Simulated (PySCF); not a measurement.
# C3H4Cl2Se: runs on many settings, part 2 of 2

PySCF 2.14.0. Atoms count from 0. Earlier steps stand in the parts before.

## 5. Ultraviolet spectrum: HSE06/pcSseg-0

What the job is given:

```
{"job": {"kind": "uv", "xc": "HSE06", "basis": "pcSseg-0", "nstates": 12, "ntriplets": 0, "tda": false, "scf": {"damp": 0.3}}, "charge": 0, "multiplicity": 1}
C     -1.112450    -0.123233    -0.488198
C      0.060834    -0.340511     0.451672
Cl     0.739858    -1.994310     0.197625
C      1.173247     0.631858     0.251544
Cl     1.823099     0.673370    -1.323686
Se     1.789358     1.663288     1.535012
H     -1.527013     0.869328    -0.322010
H     -1.882953    -0.864779    -0.295779
H     -0.794511    -0.206222    -1.524186
H     -0.260588    -0.304136     1.495477
```

Method: TDDFT HSE06/pcSseg-0, vertical, gas phase, core orbitals frozen in the response.

The program printed:

```text
damping 0.30 in the first 6 cycles
final grid: 91680 points
cycle   1  E = -3433.8580489124  dE = -8.131e-01  |g| = 4.981e-01  |ddm| = 3.765e+00
cycle   2  E = -3433.7725429681  dE =  8.551e-02  |g| = 7.409e-01  |ddm| = 1.863e+00
cycle   3  E = -3433.6458926385  dE =  1.267e-01  |g| = 9.139e-01  |ddm| = 2.543e+00
cycle   4  E = -3433.2673384872  dE =  3.786e-01  |g| = 1.480e+00  |ddm| = 4.050e+00
cycle   5  E = -3433.1407191401  dE =  1.266e-01  |g| = 1.465e+00  |ddm| = 4.913e+00
cycle   6  E = -3428.8749198137  dE =  4.266e+00  |g| = 3.656e+00  |ddm| = 8.255e+00
cycle   7  E = -3414.4362200721  dE =  1.444e+01  |g| = 5.271e+00  |ddm| = 6.186e+01
cycle   8  E = -3433.2358070490  dE = -1.880e+01  |g| = 1.449e+00  |ddm| = 6.222e+01
cycle   9  E = -3433.4839092906  dE = -2.481e-01  |g| = 1.276e+00  |ddm| = 3.711e+00
cycle  10  E = -3433.8573561825  dE = -3.734e-01  |g| = 4.325e-01  |ddm| = 2.144e+00
cycle  11  E = -3433.9284193806  dE = -7.106e-02  |g| = 9.461e-02  |ddm| = 9.317e-01
cycle  12  E = -3433.9292427772  dE = -8.234e-04  |g| = 7.548e-02  |ddm| = 2.049e-01
cycle  13  E = -3433.9308730145  dE = -1.630e-03  |g| = 1.191e-02  |ddm| = 1.155e-01
cycle  14  E = -3433.9309096247  dE = -3.661e-05  |g| = 3.690e-03  |ddm| = 2.624e-02
cycle  15  E = -3433.9309128636  dE = -3.239e-06  |g| = 9.151e-04  |ddm| = 4.542e-03
cycle  16  E = -3433.9309131070  dE = -2.434e-07  |g| = 1.310e-04  |ddm| = 1.228e-03
cycle  17  E = -3433.9309131101  dE = -3.048e-09  |g| = 6.538e-05  |ddm| = 2.735e-04
cycle  18  E = -3433.9309131114  dE = -1.321e-09  |g| = 5.797e-06  |ddm| = 1.226e-04
cycle  19  E = -3433.9309131114  dE = -2.638e-11  |g| = 1.459e-06  |ddm| = 1.571e-05
converged SCF energy = -3433.9309131114

Static polarisability (au): isotropic 63.941, principal 47.661 54.043 90.119

Singlet excitations
state   eV       nm        f      main configurations
  1   2.1087    588.0   0.00022   H->L 1.00
  2   4.3343    286.1   0.00197   H-2->L 0.91
  3   4.5092    275.0   0.00736   H-3->L 0.93
  4   4.8285    256.8   0.15040   H-1->L 0.70, H-4->L 0.18
  5   4.8885    253.6   0.03267   H-4->L 0.78, H-1->L 0.14
  6   6.4459    192.3   0.02601   H-5->L 0.77, H-6->L 0.11
  7   6.6305    187.0   0.02724   H->L+1 0.52, H->L+2 0.34, H-6->L 0.08
  8   6.7216    184.5   0.12247   H->L+2 0.59, H->L+1 0.31
  9   6.8067    182.2   0.06512   H-6->L 0.74, H-5->L 0.14
 10   7.1459    173.5   0.01052   H-7->L 0.96
 11   7.4785    165.8   0.01806   H->L+3 0.66, H-8->L 0.20, H-1->L+1 0.11
 12   7.5393    164.5   0.04467   H-8->L 0.53, H->L+3 0.29, H-1->L+1 0.09
```

Run time: 15 s. Hardware: 1 thread of Arm Neoverse V2, shared host; peak memory 0.52 GiB.

Key values: HOMO -6.51 eV, LUMO -3.56 eV; lowest singlet 2.11 eV.

## 6. Spin-spin couplings: BP86/def2-SVP

Settings changed since step 5:

```diff
@@ -1,2 +1,2 @@
-{"job": {"kind": "uv", "xc": "HSE06", "basis": "pcSseg-0", "nstates": 12, "ntriplets": 0, "tda": false, "scf": {"damp": 0.3}}, "charge": 0, "multiplicity": 1}
+{"job": {"kind": "j", "xc": "BP86", "basis": "def2-SVP", "grid": 4}, "charge": 0, "multiplicity": 1}
 C     -1.112450    -0.123233    -0.488198
```

Level: BP86/def2-SVP indirect spin-spin coupling, non-relativistic, gas phase.

The program printed:

```text
coarse grid: 45392 points
cycle   1  E = -3438.3019222870  dE = -3.241e-01  |g| = 4.174e-01  |ddm| = 3.662e+00
cycle   2  E = -3438.1170166281  dE =  1.849e-01  |g| = 9.015e-01  |ddm| = 1.450e+00
cycle   3  E = -3438.3084703970  dE = -1.915e-01  |g| = 3.605e-01  |ddm| = 1.335e+00
cycle   4  E = -3438.3458209724  dE = -3.735e-02  |g| = 7.260e-02  |ddm| = 5.462e-01
cycle   5  E = -3438.3475474009  dE = -1.726e-03  |g| = 2.331e-02  |ddm| = 1.574e-01
cycle   6  E = -3438.3477266909  dE = -1.793e-04  |g| = 1.020e-02  |ddm| = 5.372e-02
cycle   7  E = -3438.3477554206  dE = -2.873e-05  |g| = 1.423e-03  |ddm| = 1.515e-02
cycle   8  E = -3438.3477558971  dE = -4.765e-07  |g| = 6.150e-04  |ddm| = 3.185e-03
final grid: 236224 points
cycle   9  E = -3438.3476913251  dE =  8.842e-07  |g| = 1.856e-03  |ddm| = 4.324e-03
cycle  10  E = -3438.3476774891  dE =  1.384e-05  |g| = 6.698e-03  |ddm| = 1.165e-02
cycle  11  E = -3438.3476922396  dE = -1.475e-05  |g| = 7.432e-04  |ddm| = 9.108e-03
cycle  12  E = -3438.3476924290  dE = -1.895e-07  |g| = 6.036e-05  |ddm| = 9.485e-04
cycle  13  E = -3438.3476924385  dE = -9.460e-09  |g| = 1.203e-05  |ddm| = 9.067e-05
cycle  14  E = -3438.3476924349  dE =  3.645e-09  |g| = 2.422e-06  |ddm| = 2.458e-05
cycle  15  E = -3438.3476924386  dE = -3.704e-09  |g| = 5.982e-07  |ddm| = 3.954e-06
cycle  16  E = -3438.3476924349  dE =  3.696e-09  |g| = 1.123e-07  |ddm| = 8.085e-07
cycle  17  E = -3438.3476924349  dE =  1.000e-11  |g| = 3.418e-08  |ddm| = 2.055e-07
converged SCF energy = -3438.3476924349

Indirect spin-spin couplings (Hz)
  i      j    bonds     total        FC       PSO       DSO        SD
  0 C    1 C    1     76.426    77.025    -0.889     0.291         -
  0 C    3 C    2     -3.678    -3.698    -0.099     0.119         -
  0 C    6 H    1    156.599   154.947     0.810     0.843         -
  0 C    7 H    1    169.630   168.079     0.726     0.825         -
  0 C    8 H    1    166.198   164.673     0.617     0.908         -
  0 C    9 H    2     -3.811    -3.935     0.093     0.031         -
  1 C    3 C    1    103.281   104.626    -1.800     0.455         -
  1 C    6 H    2      0.670     0.371     0.146     0.153         -
  1 C    7 H    2     -6.518    -6.612    -0.025     0.118         -
  1 C    8 H    2     -8.203    -8.351    -0.017     0.165         -
  1 C    9 H    1    196.575   195.417    -0.297     1.455         -
  3 C    6 H    3      1.217     0.781     0.005     0.431         -
  3 C    7 H    3     12.367    12.240     0.295    -0.167         -
  3 C    8 H    3      4.416     4.129    -0.085     0.372         -
  3 C    9 H    2      2.333     2.115    -0.300     0.518         -
  6 H    7 H    2    -11.925   -11.774     2.070    -2.221         -
  6 H    8 H    2    -11.450   -11.465     1.974    -1.959         -
  6 H    9 H    3      1.675     1.119     0.331     0.225         -
  7 H    8 H    2    -11.152   -11.139     2.008    -2.021         -
  7 H    9 H    3      3.139     2.614     0.263     0.262         -
  8 H    9 H    3      8.207     8.628     1.825    -2.245         -
```

It took 22 s on 1 thread of Arm Neoverse V2, shared host; peak memory 0.63 GiB.

This basis has no tight s functions, so the Fermi-contact terms are rough.

Couplings of 1 Hz or more, nine at most for each number of bonds, with means over like pairs (isotopes 13C, 1H):

```csv
pair,bonds,J (Hz),Fermi contact (Hz)
C1–H9,1,196.6,195.4
C0–H6,1,164.1,162.6
C1–C3,1,103.3,104.6
C0–C1,1,76.4,77.0
H6–H7,2,-11.5,-11.5
C1–H6,2,-4.7,-4.9
C0–H9,2,-3.8,-3.9
C0–C3,2,-3.7,-3.7
C3–H9,2,2.3,2.1
C3–H6,3,6.0,5.7
H6–H9,3,4.3,4.1
```

The spin-dipole term was not solved, so all couplings lack that part.

The response was solved for the nuclei of C, H alone, so couplings that need other nuclei can be missing.

Quadrupole couplings from the field gradients of the same density:

```csv
atom,isotope,eQq/h (MHz),η
Cl2,35Cl,-69.2,0.05
Cl4,35Cl,-60.2,0.37
```

Shifts (PBE0/pcSseg-1, unscaled) and these couplings together give the proton spectrum at 400 MHz below. Couplings to quadrupolar nuclei are left out.

¹H NMR δ 5.44 (q, J = 4.3 Hz, 1H), 1.87 (d, J = 4.3 Hz, 3H).

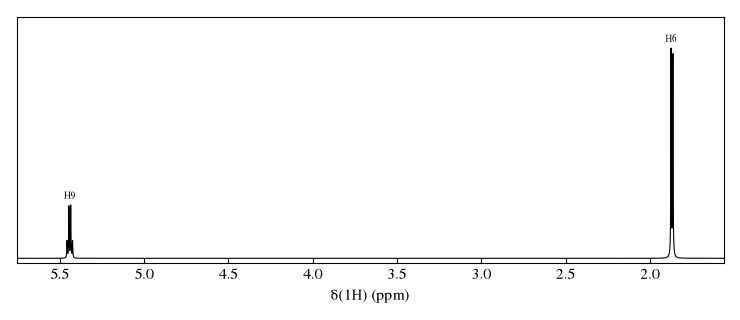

Simulated proton spectrum at 400 MHz, by exact diagonalisation of each spin system; lines 1.2 Hz wide, exchangeable protons uncoupled.

## 7. Side by side: electronic excitations

Excitations and ground-state properties, with basis size and wall time:

```csv
run,lowest singlet (eV),brightest (eV),f,gap (eV),α (Å³),μ (D),functions,time
PBE0/def2-SVPD,2.09,4.57,0.109,3.70,14.08,2.00,187,19 s
HSE06/pcSseg-0,2.11,4.83,0.150,2.95,9.48,2.30,86,15 s
```

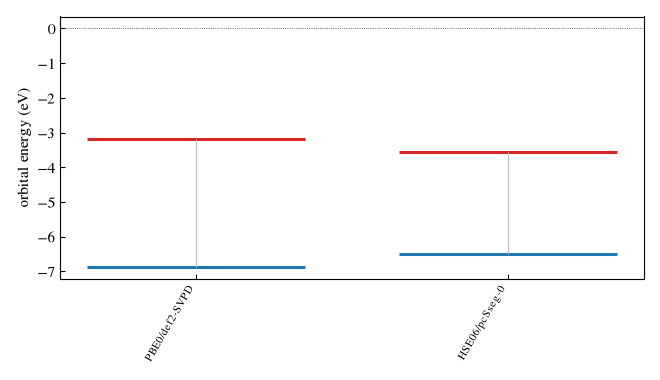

HOMO (blue) and LUMO (red) run by run.

## 8. Results

The summary covers parts 1 to 2.

```
                                                              quantity                        value
                                ¹³C shifts against TMS (PBE0/pcSseg-1)        262.4, 75.7, 26.3 ppm
¹H shifts against TMS (PBE0/pcSseg-1, means over atoms taken as alike)               5.44, 1.87 ppm
                               ³⁵Cl shifts against HCl (PBE0/pcSseg-1)                 570, 266 ppm
                             ⁷⁷Se shifts against Me2Se (PBE0/pcSseg-1)                     2456 ppm
                                       lowest singlet (PBE0/def2-SVPD)  2.09 eV (593 nm), f = 0.000
                              brightest single state of those computed  state 3, 4.57 eV, f = 0.109
                                                        lowest triplet                      1.64 eV
                         largest coupling of the table (BP86/def2-SVP)      ¹J(C,H) C1–H9, 196.6 Hz
                                           range of the lowest singlet              2.09 to 2.11 eV
```

**Reading.** Single values in the summary come from the first run of each kind that ended normally (PBE0/pcSseg-1; PBE0/def2-SVPD; BP86/def2-SVP), which need not be the best level. H9 (hydrogen on an sp3 CH bonded to Cl) lies farthest downfield among hydrogen, at 5.44 ppm; its carbon carries Cl, an electronegative neighbour. At PBE0/pcSseg-1: Shielding is most anisotropic at Se5 (span 4747 ppm, paramagnetic term -3693 ppm). The lowest singlet, at 2.09 eV, is HOMO→LUMO 1.00 and is dark; of the 6 states computed, the strongest absorption comes from state 3 at 4.57 eV (the last state computed is bright too, and its partners may lie past the list). The lowest triplet lies 0.45 eV below the lowest singlet (triplets in Tamm-Dancoff, singlets in full TDDFT). In the run at BP86/def2-SVP, the largest coupling of the table is C1–H9, 196.6 Hz, of which the Fermi-contact term gives 195.4 Hz. Couplings across rotatable bonds belong to this one conformer; where others are populated, the observed values are averages. The lowest singlet runs from 2.09 eV (PBE0/def2-SVPD) to 2.11 eV (HSE06/pcSseg-0), while the orbital gap spans 2.95 to 3.70 eV. The lowest state need not be the same one in every run. The runs solved for a few states only, so the brightest column depends on that window. Spin-orbit coupling is left out, which matters for shieldings and couplings at and beside the heavy atoms. Couplings from bases without tight functions are rough.
